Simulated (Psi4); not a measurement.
**B3LYP/6-31G(d) (Cartesian functions) run of [NO3]− (nitrate)**

What is the energy change on altering one bond length of [NO3]− (nitrate) at B3LYP/6-31G* (Cartesian functions)? 

The results are computed with Psi4 1.11.

2 further runs of the same task are left out: 1 that didn't finish, 1 set aside as unsound or not needed.

## 1. The molecule

[NO3]−: 4 atoms, total charge -1, spin state singlet. SMILES: `O=[N+]([O-])[O-]`. The coordinates come from a PBE0-D4/def2-TZVPD relaxation.

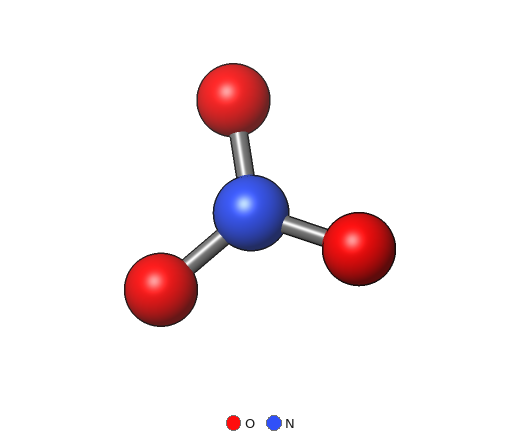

Viewed from a chosen angle; oxygen red, nitrogen blue.

## 2. A single-point energy at B3LYP/6-31G(d) (Cartesian functions)

The input, no3.in:

```
memory 2200 mb

molecule m {
  -1 1
  O      0.296520     0.524040     1.091530
  N      0.000000     0.000000     0.000000
  O      0.470440    -1.113360    -0.305120
  O     -0.766950     0.589330    -0.786420
  symmetry c1
  no_reorient
  no_com
}

set {
  basis 6-31G*
  puream false
  e_convergence 1e-09
  d_convergence 1e-08
  scf_type pk
  dft_radial_points 99
  dft_spherical_points 590
}

E, wfn = energy("b3lyp", return_wfn=True)
oeprop(wfn, "LOWDIN_CHARGES", "DIPOLE", "QUADRUPOLE", title="B3LYP")
print_variables()
```

Started as:

```console
psi4 no3.in no3.out -n 1
```

no3.out:

```text
Psi4 1.11 release

   => Loading Basis Set <=

    Name: 6-31G*
    Role: ORBITAL
    Keyword: BASIS

         ---------------------------------------------------------
                                   SCF
                              RKS Reference
                        1 Threads,   2098 MiB Core
         ---------------------------------------------------------

  ==> Geometry <==

    Molecular point group: c1
    Full point group: C1

    Geometry (in Angstrom), charge = -1, multiplicity = 1:

       Center              X                  Y                   Z               Mass
    ------------   -----------------  -----------------  -----------------  -----------------
         O            0.296520000000     0.524040000000     1.091530000000    15.994914619570
         N            0.000000000000     0.000000000000     0.000000000000    14.003074004430
         O            0.470440000000    -1.113360000000    -0.305120000000    15.994914619570
         O           -0.766950000000     0.589330000000    -0.786420000000    15.994914619570

  Running in c1 symmetry.

  Rotational constants: A =      0.45215  B =      0.45214  C =      0.22607 [cm^-1]
  Rotational constants: A =  13555.02125  B =  13554.91564  C =   6777.48422 [MHz]
  Nuclear repulsion =  118.372543486432122

  Charge       = -1
  Multiplicity = 1
  Electrons    = 32
  Nalpha       = 16
  Nbeta        = 16

  ==> Algorithm <==

  SCF Algorithm Type is PK.
  DIIS enabled.
  MOM disabled.
  Fractional occupation disabled.
  Guess Type is SAD.
  Energy threshold   = 1.00e-09
  Density threshold  = 1.00e-08
  Integral threshold = 1.00e-12

  ==> Primary Basis <==

  Basis Set: 6-31G*
    Blend: 6-31G*
    Number of shells: 24
    Number of basis functions: 60
    Number of Cartesian functions: 60
    Spherical Harmonics?: false
    Max angular momentum: 2

  ==> DFT Potential <==

   => LibXC <=

    Version 7.1.2

   => Composite Functional: B3LYP <=

    B3LYP Hyb-GGA Exchange-Correlation Functional

    Deriv               =              1
    GGA                 =           TRUE
    Meta                =          FALSE

    Exchange Hybrid     =           TRUE
    MP2 Hybrid          =          FALSE

   => Exchange Functionals <=

    0.0800   Slater exchange
    0.7200         Becke 88

   => Exact (HF) Exchange <=

    0.2000               HF

   => Correlation Functionals <=

    0.1900   Vosko, Wilk & Nusair (VWN5_RPA)
    0.8100   Lee, Yang & Parr

   => LibXC Density Thresholds  <==

    XC_HYB_GGA_XC_B3LYP:  1.00E-15

   => Molecular Quadrature <=

    Radial Scheme          =       TREUTLER
    Pruning Scheme         =           NONE
    Nuclear Scheme         =       TREUTLER

    Blocking Scheme        =         OCTREE
    BS radius alpha        =              1
    Pruning alpha          =              1
    Radial Points          =             99
    Spherical Points       =            590
    Total Points           =         217570
    Total Blocks           =           1672
    Max Points             =            256
    Max Functions          =             59
    Weights Tolerance      =       1.00E-15

  ==> Integral Setup <==

  Using in-core PK algorithm.
   Calculation information:
      Number of atoms:                   4
      Number of AO shells:              24
      Number of primitives:             60
      Number of atomic orbitals:        60
      Number of basis functions:        60

      Integral cutoff                 1.00e-12
      Number of threads:                 1

  Performing in-core PK
  Using 3350730 doubles for integral storage.
  We computed 44131 shell quartets total.
  Whereas there are 45150 unique shell quartets.

  ==> DiskJK: Disk-Based J/K Matrices <==

    J tasked:                  Yes
    K tasked:                  Yes
    wK tasked:                  No
    Memory [MiB]:             1221
    Schwarz Cutoff:          1E-12

  Cached 100.0% of DFT collocation blocks in 0.344 [GiB].

  Minimum eigenvalue in the overlap matrix is 3.9987633486E-03.
  Reciprocal condition number of the overlap matrix is 6.4108719413E-04.
    Using symmetric orthogonalization.

  ==> Pre-Iterations <==

  SCF Guess: Superposition of Atomic Densities via on-the-fly atomic UHF (no occupation information).

   -------------------------
    Irrep   Nso     Nmo
   -------------------------
     A         60      60
   -------------------------
    Total      60      60
   -------------------------

  ==> Iterations <==

                        Total Energy        Delta E     RMS |[F,P]|

   @RKS iter SAD:  -279.97424622348126   -2.79974e+02   0.00000e+00
   @RKS iter   1:  -280.07694206205184   -1.02696e-01   1.46303e-02 DIIS/ADIIS
   @RKS iter   2:  -279.78967998026837    2.87262e-01   2.15059e-02 DIIS/ADIIS
   @RKS iter   3:  -280.32541676769961   -5.35737e-01   2.55017e-03 DIIS/ADIIS
   @RKS iter   4:  -280.33440424479880   -8.98748e-03   4.11564e-04 DIIS/ADIIS
   @RKS iter   5:  -280.33463455221221   -2.30307e-04   3.01918e-05 DIIS
   @RKS iter   6:  -280.33463561366381   -1.06145e-06   2.83800e-06 DIIS
   @RKS iter   7:  -280.33463562361914   -9.95533e-09   1.50998e-07 DIIS
   @RKS iter   8:  -280.33463562356712    5.20117e-11   2.50191e-07 DIIS
   @RKS iter   9:  -280.33463562365387   -8.67431e-11   3.75539e-09 DIIS
  Energy and wave function converged.

  ==> Post-Iterations <==

   Electrons on quadrature grid:
      Ntotal   =   31.9999999126 ; deviation = -8.741e-08

    Orbital Energies [Eh]
    ---------------------

    Doubly Occupied:

       1A    -18.900861     2A    -18.900861     3A    -18.900835
       4A    -14.346834     5A     -0.992959     6A     -0.772632
       7A     -0.772631     8A     -0.349140     9A     -0.294257
      10A     -0.263781    11A     -0.263780    12A     -0.068085
      13A     -0.068085    14A     -0.049062    15A     -0.049061
      16A      0.004637

    Virtual:

      17A      0.227815    18A      0.454755    19A      0.607818
      20A      0.607820    21A      0.860226    22A      0.907671
      23A      0.907671    24A      0.908068    25A      1.068194
      26A      1.105705    27A      1.105706    28A      1.176753
      29A      1.176754    30A      1.214873    31A      1.214874
      32A      1.255491    33A      1.306122    34A      1.345808
      35A      1.621064    36A      1.621065    37A      1.761140
      38A      1.761142    39A      2.036457    40A      2.036461
      41A      2.058686    42A      2.058687    43A      2.078491
      44A      2.101370    45A      2.310801    46A      2.311249
      47A      2.311254    48A      2.445057    49A      2.539226
      50A      2.897354    51A      2.897356    52A      3.058952
      53A      3.058954    54A      3.059998    55A      3.303607
      56A      3.303608    57A      3.594480    58A      4.050301
      59A      4.055310    60A      4.055311

    Final Occupation by Irrep:
              A
    DOCC [    16 ]
    NA   [    16 ]
    NB   [    16 ]

  @RKS Final Energy:  -280.33463562365387

   => Energetics <=

    Nuclear Repulsion Energy =            118.3725434864321215
    One-Electron Energy =                -628.3245458035914908
    Two-Electron Energy =                 256.2427675074555964
    DFT Exchange-Correlation Energy =     -26.6254008139500762
    Empirical Dispersion Energy =           0.0000000000000000
    VV10 Nonlocal Energy =                  0.0000000000000000
    Total Energy =                       -280.3346356236538668

Computation Completed

Properties will be evaluated at   0.000000,   0.000000,   0.000000 [a0]

Properties computed using the SCF density matrix

 Multipole Moments:

 ------------------------------------------------------------------------------------
     Multipole            Electronic (a.u.)      Nuclear  (a.u.)        Total (a.u.)
 ------------------------------------------------------------------------------------

 L = 1.  Multiply by 2.5417464519 to convert [e a0] to [Debye]
 Dipole X            :         -0.0001592            0.0001512           -0.0000081
 Dipole Y            :         -0.0001587            0.0001512           -0.0000075
 Dipole Z            :          0.0001603           -0.0001512            0.0000091
 Magnitude           :                                                    0.0000143

 ------------------------------------------------------------------------------------

	total time  =          4 seconds =       0.07 minutes

Properties will be evaluated at   0.000000,   0.000000,   0.000000 [a0]

Properties computed using the B3LYP density matrix

 Multipole Moments:

 ------------------------------------------------------------------------------------
     Multipole            Electronic (a.u.)      Nuclear  (a.u.)        Total (a.u.)
 ------------------------------------------------------------------------------------

 L = 1.  Multiply by 2.5417464519 to convert [e a0] to [Debye]
 Dipole X            :         -0.0001592            0.0001512           -0.0000081
 Dipole Y            :         -0.0001587            0.0001512           -0.0000075
 Dipole Z            :          0.0001603           -0.0001512            0.0000091
 Magnitude           :                                                    0.0000143

 L = 2.  Multiply by 1.3450342976 to convert [e a0^2] to [Debye ang]
 Quadrupole XX       :        -43.5211620           25.6388229          -17.8823390
 Quadrupole XY       :         25.3573211          -23.4366808            1.9206403
 Quadrupole XZ       :        -24.2104893           22.3767105           -1.8337788
 Quadrupole YY       :        -73.3196025           53.1802477          -20.1393547
 Quadrupole YZ       :        -13.8553608           12.8059209           -1.0494399
 Quadrupole ZZ       :        -74.6021788           54.3656730          -20.2365058
 Traceless XX        :         20.2931525          -18.7560916            1.5370608
 Traceless YY        :         -9.5052880            8.7853332           -0.7199549
 Traceless ZZ        :        -10.7878644            9.9707585           -0.8171059

 ------------------------------------------------------------------------------------
  Lowdin Charges: (a.u.)
   Center  Symbol    Alpha    Beta     Spin     Total
       1     O     4.22842  4.22842  0.00000 -0.45684
       2     N     3.31579  3.31579  0.00000  0.36843
       3     O     4.22843  4.22843  0.00000 -0.45685
       4     O     4.22736  4.22736  0.00000 -0.45473

  Total alpha = 16.00000, Total beta = 16.00000, Total charge = -1.00000

  Variable Map:
  ----------------------------------------------------------------------------
  "CURRENT ENERGY"              =>    -280.334635623654
  "CURRENT REFERENCE ENERGY"    =>    -280.334635623654
  "DD SOLVATION ENERGY"         =>       0.000000000000
  "DFT FUNCTIONAL TOTAL ENERGY" =>    -280.334635623654
  "DFT TOTAL ENERGY"            =>    -280.334635623654
  "DFT VV10 ENERGY"             =>       0.000000000000
  "DFT XC ENERGY"               =>     -26.625400813950
  "GRID ELECTRONS ALPHA"        =>      15.999999956297
  "GRID ELECTRONS BETA"         =>      15.999999956297
  "GRID ELECTRONS TOTAL"        =>      31.999999912595
  "NUCLEAR REPULSION ENERGY"    =>     118.372543486432
  "ONE-ELECTRON ENERGY"         =>    -628.324545803591
  "PCM POLARIZATION ENERGY"     =>       0.000000000000
  "PE ENERGY"                   =>       0.000000000000
  "SCF ITERATION ENERGY"        =>    -280.334635623654
  "SCF ITERATIONS"              =>       9.000000000000
  "SCF TOTAL ENERGY"            =>    -280.334635623654
  "TWO-ELECTRON ENERGY"         =>     256.242767507456
  "XC GRID RADIAL POINTS"       =>      99.000000000000
  "XC GRID SPHERICAL POINTS"    =>     590.000000000000
  "XC GRID TOTAL POINTS"        =>  217570.000000000000

  Array Variable Map:
  ----------------------------------------------------------------------------
  "B3LYP DIPOLE"                =>      -0.000008058559 ... 0.000009093576 1 by 3
  "B3LYP QUADRUPOLE"            =>     -17.882339017957 ... -20.236505798838 1 by 6
  "CURRENT DIPOLE"              =>      -0.000008058559 ... 0.000009093576 1 by 3
  "SCF DIPOLE"                  =>      -0.000008058559 ... 0.000009093576 1 by 3
  "SCF TOTAL ENERGIES"          =>    -279.974246223481 ... -280.334635623654 1 by 10

    Psi4 run time: 0:00:04.48
```

It took 5.7 s on 1 thread of Intel Xeon Platinum 8488C (Sapphire Rapids), shared host; peak memory 0.59 GiB.

[end of part 1 of 2]
